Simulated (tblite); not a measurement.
# C5H13FGeNPSi: the cost of one run

Computed with tblite 0.8.0 and PySCF 2.14.0; each step states its level. No surroundings beyond the atoms listed, unless a continuum is named. Atoms count from 0, parts from 1.

### 1 The system as given

23 atoms, charge 0, multiplicity 1; geometry: rigid parts in contact. Parts: 1 = atoms 0–17, `[CH3][GeH2][C@@H]1C[C@H](F)[SiH2]1`, charge 0; 2 = atoms 18–22, `N#CP`, charge 0.

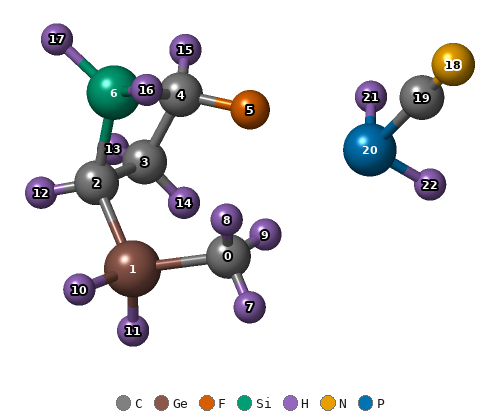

The starting geometry (carbon grey, germanium brown, fluorine orange, silicon teal, hydrogen purple, nitrogen amber, phosphorus blue), atoms numbered.

### 2 Bringing the parts together with GFN2-xTB

Job settings and geometry (Å):

```
{"job": {"kind": "dock", "xc": "GFN2-xTB", "basis": "xTB"}, "charge": 0, "multiplicity": 1, "parts": [{"atoms": "0-17", "charge": 0, "multiplicity": 1}, {"atoms": "18-22", "charge": 0, "multiplicity": 1}]}
C      2.159517     0.925447     0.149971
Ge     1.516190    -0.842121    -0.414825
C     -0.442134    -1.090088    -0.195269
C     -1.261618    -0.088598    -1.038795
C     -1.774404     0.834974     0.072312
F     -1.044812     2.018489     0.098908
Si    -1.197848    -0.413697     1.424404
H      3.190597     1.077868    -0.158159
H      2.108980     1.023911     1.230985
H      1.553311     1.714338    -0.286050
H      2.242303    -1.932202     0.340122
H      1.847604    -1.066426    -1.874910
H     -0.682495    -2.128534    -0.423013
H     -2.091902    -0.572002    -1.552849
H     -0.673079     0.456678    -1.779739
H     -2.818716     1.140143    -0.026163
H     -0.335519     0.150706     2.457802
H     -2.295977    -1.208886     1.975268
N      1.166821     5.779581     3.054882
C      1.078624     5.093767     2.141858
P      0.988691     3.960173     0.785573
H     -0.359955     4.243900     0.553362
H      1.425281     4.919815    -0.132134
```

Method: GFN2-xTB search for minima from random contacts, gas phase.

The run is started by

```bash
$ OMP_NUM_THREADS=1 python cluster_run.py task.json out
```

One launch serves the whole session: the jobs run in the order shown.

Q: Estimate the wall time of this first job on 1 thread of Arm Neoverse V2, shared host.

About 9.4 s.
